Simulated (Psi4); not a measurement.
**Run report: C$_{2}$H$_{3}$Si, excited-state calculation**

System: C$_{2}$H$_{3}$Si, multiplicity 2, SMILES [C]#C[SiH3].
Method: TDA (HCTH/120)/cc-pVDZ, UKS, sfX2C (Psi4 1.11).

The geometry comes from this level: PBE0-D4/def2-TZVP.

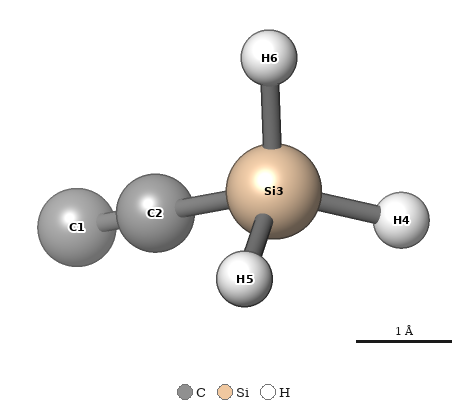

**Figure 1.** The structure (ball-and-stick view, seen at a tilt; atoms are numbered from 1 in the order of the input). Bond lengths as drawn: C–C 1.21 Å, C–Si 1.83 Å and H–Si 1.48 Å.

Input file (calc.inp):
```
memory 1600 MB

molecule {
  0 2
  C      1.099800    -1.943700     1.067500
  C      0.563900    -0.994100     0.538900
  Si    -0.246300     0.437400    -0.257000
  H     -1.451000    -0.035700    -0.979200
  H      0.706200     1.059100    -1.207200
  H     -0.630600     1.412800     0.790800
  symmetry c1
  no_reorient
  no_com
}

set basis cc-pVDZ
set reference uks
set scf_type mem_df
set tdscf_states 5
set tdscf_tda true
set df_basis_scf cc-pvqz-jkfit
set puream false
set relativistic x2c

energy_value, wavefunction = energy("td-hcth120", return_wfn=True)
```

Machine: 1 thread of AMD EPYC (Zen 5), 16 GiB of memory available, shared host.

Command:
```bash
psi4 -n 1 calc.inp calc.out
```

What the program printed:
```
Psi4 1.11 release

Relativistic analytic gradients are not implemented yet, re-routing to finite differences.

   => Loading Basis Set <=

    Name: CC-PVDZ
    Role: ORBITAL
    Keyword: BASIS

         ---------------------------------------------------------
                                   SCF
                              UKS Reference
                        1 Threads,   1525 MiB Core
         ---------------------------------------------------------

  ==> Geometry <==

    Molecular point group: c1
    Full point group: C1

    Geometry (in Angstrom), charge = 0, multiplicity = 2:

       Center              X                  Y                   Z               Mass
    ------------   -----------------  -----------------  -----------------  -----------------
         C            1.099800000000    -1.943700000000     1.067500000000    12.000000000000
         C            0.563900000000    -0.994100000000     0.538900000000    12.000000000000
         SI          -0.246300000000     0.437400000000    -0.257000000000    27.976926534650
         H           -1.451000000000    -0.035700000000    -0.979200000000     1.007825032230
         H            0.706200000000     1.059100000000    -1.207200000000     1.007825032230
         H           -0.630600000000     1.412800000000     0.790800000000     1.007825032230

  Running in c1 symmetry.

  Rotational constants: A =      2.82938  B =      0.15633  C =      0.15632 [cm^-1]
  Rotational constants: A =  84822.75053  B =   4686.67341  C =   4686.33559 [MHz]
  Nuclear repulsion =   76.367132930564821

  Charge       = 0
  Multiplicity = 2
  Electrons    = 29
  Nalpha       = 15
  Nbeta        = 14

  ==> Algorithm <==

  SCF Algorithm Type is MEM_DF.
  DIIS enabled.
  MOM disabled.
  Fractional occupation disabled.
  Guess Type is SAD.
  Energy threshold   = 1.00e-06
  Density threshold  = 1.00e-06
  Integral threshold = 1.00e-12

  ==> Primary Basis <==

  Basis Set: CC-PVDZ
    Blend: CC-PVDZ
    Number of shells: 29
    Number of basis functions: 64
    Number of Cartesian functions: 64
    Spherical Harmonics?: false
    Max angular momentum: 2

  ==> DFT Potential <==

   => LibXC <=

    Version 7.1.2

   => Composite Functional: HCTH120 <=

    HCTH120 GGA Exchange-Correlation Functional

    Deriv               =              1
    GGA                 =           TRUE
    Meta                =          FALSE

    Exchange Hybrid     =          FALSE
    MP2 Hybrid          =          FALSE

   => Exchange-Correlation Functionals <=

    1.0000         HCTH/120

   => LibXC Density Thresholds  <==

    XC_GGA_XC_HCTH_120:  1.00E-14

   => Molecular Quadrature <=

    Radial Scheme          =       TREUTLER
    Pruning Scheme         =           NONE
    Nuclear Scheme         =       TREUTLER

    Blocking Scheme        =         OCTREE
    BS radius alpha        =              1
    Pruning alpha          =              1
    Radial Points          =             75
    Spherical Points       =            302
    Total Points           =         129997
    Total Blocks           =           1042
    Max Points             =            256
    Max Functions          =             64
    Weights Tolerance      =       1.00E-15

   => Loading Basis Set <=

    Name: CC-PVQZ-JKFIT
    Role: JKFIT
    Keyword: DF_BASIS_SCF

   => Loading Basis Set <=

    Name: (CC-PVDZ AUX)
    Role: DECON
    Keyword: BASIS_RELATIVISTIC

  ==> Integral Setup <==

  DFHelper Memory: AOs need 0.026 GiB; user supplied 0.890 GiB.
  SCF_SUBTYPE=INCORE selected. In-core MEM_DF algorithm will be used.
  Using in-core AOs.

  ==> MemDFJK: Density-Fitted J/K Matrices <==

    J tasked:                   Yes
    K tasked:                    No
    wK tasked:                   No
    Memory [MiB]:               911
    Algorithm:                 Core
    Schwarz Cutoff:           1E-12
    Mask sparsity (%):       0.0000
    Fitting Condition:        1E-10

   => Auxiliary Basis Set <=

  Basis Set: CC-PVQZ-JKFIT
    Blend: CC-PVQZ-JKFIT
    Number of shells: 135
    Number of basis functions: 673
    Number of Cartesian functions: 673
    Spherical Harmonics?: false
    Max angular momentum: 5

  Cached 100.0% of DFT collocation blocks in 0.227 [GiB].

 OEINTS: Using relativistic (X2C) overlap, kinetic, and potential integrals.
         ------------------------------------------------------------
         Spin-Free X2C Integrals at the One-Electron Level (SFX2C-1e)
         ------------------------------------------------------------

  ==> X2C Options <==

    Computational Basis: CC-PVDZ
    X2C Basis: (CC-PVDZ AUX)
    The X2C Hamiltonian will be computed in the X2C Basis

    Comparing only 64 out of 117 elements of H_Dirac

    The 1-norm of |H_X2C - H_Dirac| is: 50.883073539586

    WARNING: The X2C and Dirac Hamiltonians have substatially different eigenvalues!
             This is probably caused by the recontraction of the basis set.

  Minimum eigenvalue in the overlap matrix is 1.5281327809E-03.
  Reciprocal condition number of the overlap matrix is 2.4181571073E-04.
    Using symmetric orthogonalization.

  ==> Pre-Iterations <==

  SCF Guess: Superposition of Atomic Densities via on-the-fly atomic UHF (no occupation information).

   -------------------------
    Irrep   Nso     Nmo
   -------------------------
     A         64      64
   -------------------------
    Total      64      64
   -------------------------

  ==> Iterations <==

                           Total Energy        Delta E     RMS |[F,P]|

   @DF-UKS iter SAD:  -367.39716053166234   -3.67397e+02   0.00000e+00
   @DF-UKS iter   1:  -367.66773746189716   -2.70577e-01   1.00687e-02 ADIIS/DIIS
   @DF-UKS iter   2:  -366.95717146293407    7.10566e-01   1.79850e-02 ADIIS/DIIS
   @DF-UKS iter   3:  -367.79182256028128   -8.34651e-01   6.83578e-03 ADIIS/DIIS
   @DF-UKS iter   4:  -367.80795566574108   -1.61331e-02   5.31107e-03 ADIIS/DIIS
   @DF-UKS iter   5:  -367.90136261928330   -9.34070e-02   2.32403e-03 ADIIS/DIIS
   @DF-UKS iter   6:  -367.91419614998790   -1.28335e-02   1.31176e-03 ADIIS/DIIS
   @DF-UKS iter   7:  -367.91827734238171   -4.08119e-03   4.67006e-04 ADIIS/DIIS
   @DF-UKS iter   8:  -367.91884015152573   -5.62809e-04   1.56404e-04 ADIIS/DIIS
   @DF-UKS iter   9:  -367.91892809294700   -8.79414e-05   4.63788e-05 DIIS
   @DF-UKS iter  10:  -367.91893774404787   -9.65110e-06   1.66792e-05 DIIS
   @DF-UKS iter  11:  -367.91893940173475   -1.65769e-06   7.56583e-06 DIIS
   @DF-UKS iter  12:  -367.91893986440510   -4.62670e-07   1.72128e-06 DIIS
   @DF-UKS iter  13:  -367.91893988314433   -1.87392e-08   9.43192e-07 DIIS
  Energy and wave function converged.

  ==> Post-Iterations <==

   Electrons on quadrature grid:
      Nalpha   =   14.9999990111 ; deviation = -9.889e-07
      Nbeta    =   13.9999989813 ; deviation = -1.019e-06
      Ntotal   =   28.9999979923 ; deviation = -2.008e-06

   @Spin Contamination Metric:   2.947919850E-02
   @S^2 Expected:                7.500000000E-01
   @S^2 Observed:                7.794791985E-01
   @S   Expected:                5.000000000E-01
   @S   Observed:                5.000000000E-01

    Orbital Energies [Eh]
    ---------------------

    Alpha Occupied:

       1A    -65.625962     2A     -9.976678     3A     -9.933554
       4A     -5.169989     5A     -3.558512     6A     -3.556384
       7A     -3.556384     8A     -0.709063     9A     -0.536030
      10A     -0.400474    11A     -0.336219    12A     -0.336197
      13A     -0.334445    14A     -0.274787    15A     -0.274778

    Alpha Virtual:

      16A     -0.042236    17A     -0.042229    18A      0.007767
      19A      0.054410    20A      0.064157    21A      0.064184
      22A      0.198946    23A      0.224789    24A      0.224799
      25A      0.283167    26A      0.308566    27A      0.334137
      28A      0.334154    29A      0.389277    30A      0.389287
      31A      0.457420    32A      0.470746    33A      0.470761
      34A      0.512004    35A      0.634478    36A      0.634484
      37A      0.649046    38A      0.787992    39A      0.788044
      40A      0.844868    41A      0.947527    42A      0.959078
      43A      0.959102    44A      1.095628    45A      1.099164
      46A      1.099170    47A      1.152287    48A      1.305800
      49A      1.305987    50A      1.354876    51A      1.370485
      52A      1.370851    53A      1.456714    54A      1.570400
      55A      1.570560    56A      1.772405    57A      1.813646
      58A      1.835835    59A      1.835892    60A      1.944333
      61A      1.944441    62A      2.215360    63A      2.471435
      64A      2.916229

    Beta Occupied:

       1A    -65.625770     2A     -9.968416     3A     -9.932832
       4A     -5.169868     5A     -3.558114     6A     -3.556229
       7A     -3.556228     8A     -0.689010     9A     -0.530326
      10A     -0.385702    11A     -0.335806    12A     -0.335787
      13A     -0.258990    14A     -0.258981

    Beta Virtual:

      15A     -0.246615    16A     -0.022381    17A     -0.022369
      18A      0.008462    19A      0.054393    20A      0.068573
      21A      0.068593    22A      0.201895    23A      0.225884
      24A      0.225895    25A      0.276971    26A      0.304067
      27A      0.335733    28A      0.335747    29A      0.393602
      30A      0.393612    31A      0.459055    32A      0.481743
      33A      0.481755    34A      0.552305    35A      0.630624
      36A      0.630629    37A      0.651986    38A      0.787215
      39A      0.787265    40A      0.850888    41A      0.964147
      42A      0.975735    43A      0.975759    44A      1.111298
      45A      1.128777    46A      1.128782    47A      1.151746
      48A      1.326575    49A      1.326786    50A      1.357804
      51A      1.390766    52A      1.391169    53A      1.459575
      54A      1.579130    55A      1.579305    56A      1.777052
      57A      1.853166    58A      1.859970    59A      1.860062
      60A      1.955432    61A      1.955575    62A      2.255393
      63A      2.496520    64A      2.923468

    Final Occupation by Irrep:
              A
    DOCC [    14 ]
    SOCC [     1 ]
    NA   [    15 ]
    NB   [    14 ]

  @DF-UKS Final Energy:  -367.91893988314433

   => Energetics <=

    Nuclear Repulsion Energy =             76.3671329305648214
    One-Electron Energy =                -656.8413942445629345
    Two-Electron Energy =                 245.3668975981740630
    DFT Exchange-Correlation Energy =     -32.8115761673203181
    Empirical Dispersion Energy =           0.0000000000000000
    VV10 Nonlocal Energy =                  0.0000000000000000
    Total Energy =                       -367.9189398831443327

  UHF NO Occupations:
  HONO-2 :   13  A 1.9928971
  HONO-1 :   14  A 1.9928964
  HONO-0 :   15  A 1.0000000
  LUNO+0 :   16  A 0.0071036
  LUNO+1 :   17  A 0.0071029
  LUNO+2 :   18  A 0.0004494
  LUNO+3 :   19  A 0.0001236

Computation Completed

Properties will be evaluated at   0.000000,   0.000000,   0.000000 [a0]

Properties computed using the SCF density matrix

 Multipole Moments:

 ------------------------------------------------------------------------------------
     Multipole            Electronic (a.u.)      Nuclear  (a.u.)        Total (a.u.)
 ------------------------------------------------------------------------------------

 L = 1.  Multiply by 2.5417464519 to convert [e a0] to [Debye]
 Dipole X            :         -9.9036429            9.7483412           -0.1553017
 Dipole Y            :         17.4095388          -17.1341468            0.2753920
 Dipole Z            :         -8.9309106            8.7773999           -0.1535107
 Magnitude           :                                                    0.3514611

 ------------------------------------------------------------------------------------

	total time  =          4 seconds =       0.07 minutes

******************************************************************************************
**********                               WARNING                                **********
**********       The names of excited state variables changed between 1.5       **********
**********     and 1.6. For a quick solution, remove the symmetry specifier     **********
**********   from the variable name. For full details, see 'Notes on Psivars'   **********
**********                        in the documentation.                         **********
******************************************************************************************

         ---------------------------------------------------------
                         TDSCF excitation energies
         ---------------------------------------------------------

  ==> Options <==

     Residual threshold  : 1.0000e-04
     Initial guess       : denominators
     Reference           : UHF
     Solver type         : TDA (Davidson)

  ==> Requested Excitations <==

      5 singlet states with A symmetry

  ==> Seeking the lowest 5 singlet states with A symmetry

                         Generalized Davidson Solver

  ==> Options <==

    Max number of iterations        = 60
    Eigenvector tolerance           = 1.0000e-04
    Max number of expansion vectors = 1000

  => Iterations <=
                           Max[D[value]]     Max[|R|]   # vectors
  DavidsonSolver iter   1:   1.64979e-01  5.84680e-02     20
  DavidsonSolver iter   2:   3.08260e-03  1.10837e-02     25
  DavidsonSolver iter   3:   1.58082e-04  3.54146e-03     30
  DavidsonSolver iter   4:   2.23280e-05  1.57342e-03     35
  DavidsonSolver iter   5:   3.47466e-06  3.34318e-04     36
  DavidsonSolver iter   6:   1.12522e-07  8.19493e-05     37      Converged

******************************************************************************************
**********                               WARNING                                **********
**********  Length-gauge rotatory strengths are **NOT** gauge-origin invariant  **********
******************************************************************************************

                                    Excitation Energy         Total Energy        Oscillator Strength             Rotatory Strength
     #   Sym: GS->ES (Trans)        au              eV              au          au (length)    au (velocity)    au (length)    au (velocity)
    ---- -------------------- --------------- --------------- --------------- --------------- --------------- --------------- ---------------
     1        A->A (1 A)       0.01522         0.41404        -367.90372       0.0008          0.0586         -0.0000          0.0000
     2        A->A (1 A)       0.01523         0.41433        -367.90371       0.0008          0.0587          0.0000         -0.0000
     3        A->A (1 A)       0.08929         2.42980        -367.82965       0.0000          0.0000          0.0000         -0.0000
     4        A->A (1 A)       0.08932         2.43043        -367.82962       0.0000          0.0000         -0.0000          0.0000
     5        A->A (1 A)       0.16171         4.40042        -367.75723       0.0360          0.0011          0.0000         -0.0000

Contributing excitations
Only contributions with abs(coeff) > 1.00e-01 will be printed:

Excited State    1 (1 A):   0.01522 au   2994.48 nm f = 0.0008
Alpha orbitals:
  Sums of squares: Xssq =  3.846324e-03
Beta orbitals:
  Sums of squares: Xssq =  9.961537e-01
     14a (b) ->  15a (b)   -0.997844 (99.569%)

Excited State    2 (1 A):   0.01523 au   2992.43 nm f = 0.0008
Alpha orbitals:
  Sums of squares: Xssq =  3.847633e-03
Beta orbitals:
  Sums of squares: Xssq =  9.961524e-01
     13a (b) ->  15a (b)   -0.997843 (99.569%)

Excited State    3 (1 A):   0.08929 au   510.27 nm f = 0.0000
Alpha orbitals:
  Sums of squares: Xssq =  6.968448e-04
Beta orbitals:
  Sums of squares: Xssq =  9.993032e-01
     12a (b) ->  15a (b)   -0.997918 (99.584%)

Excited State    4 (1 A):   0.08932 au   510.13 nm f = 0.0000
Alpha orbitals:
  Sums of squares: Xssq =  7.017883e-04
Beta orbitals:
  Sums of squares: Xssq =  9.992982e-01
     11a (b) ->  15a (b)   -0.997915 (99.583%)

Excited State    5 (1 A):   0.16171 au   281.76 nm f = 0.0360
Alpha orbitals:
  Sums of squares: Xssq =  7.122057e-02
     14a (a) ->  17a (a)    0.173296 ( 3.003%)
     15a (a) ->  16a (a)    0.173230 ( 3.001%)
Beta orbitals:
  Sums of squares: Xssq =  9.287794e-01
     10a (b) ->  15a (b)   -0.959926 (92.146%)

******************************************************************************************
**********                               WARNING                                **********
**********       The names of excited state variables changed between 1.5       **********
**********     and 1.6. For a quick solution, remove the symmetry specifier     **********
**********   from the variable name. For full details, see 'Notes on Psivars'   **********
**********                        in the documentation.                         **********
******************************************************************************************

    Psi4 run time: 0:00:13.34
```

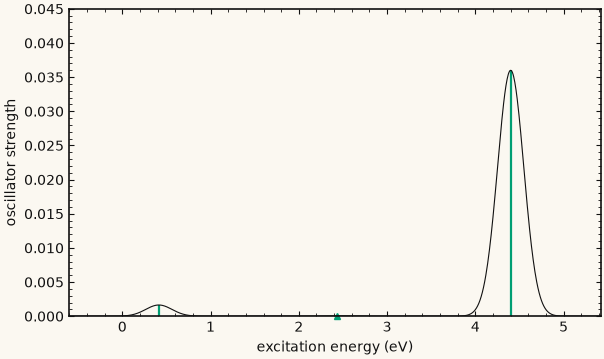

**Figure 2.** Computed excitations as sticks (degenerate states added up, dark ones marked on the axis), with a Gaussian envelope of 0.35 eV full width at half maximum, scaled to the tallest. Of the 5 states the lowest lies at 0.41 eV (f = 0.001); the strongest line is at 4.40 eV, or 282 nm (f = 0.036).

Summary:

- outcome: converged
- total energy: −367.918940 hartree
- basis functions: 64
- ⟨S²⟩: 0.779
- dipole moment: 0.89 D
- lowest excitation: 0.41 eV
- wall time: 14 s
- peak memory: 0.5 GiB

Remarks:

Settings chosen away from the usual ones: df_basis_scf set to cc-pvqz-jkfit; puream set to false.
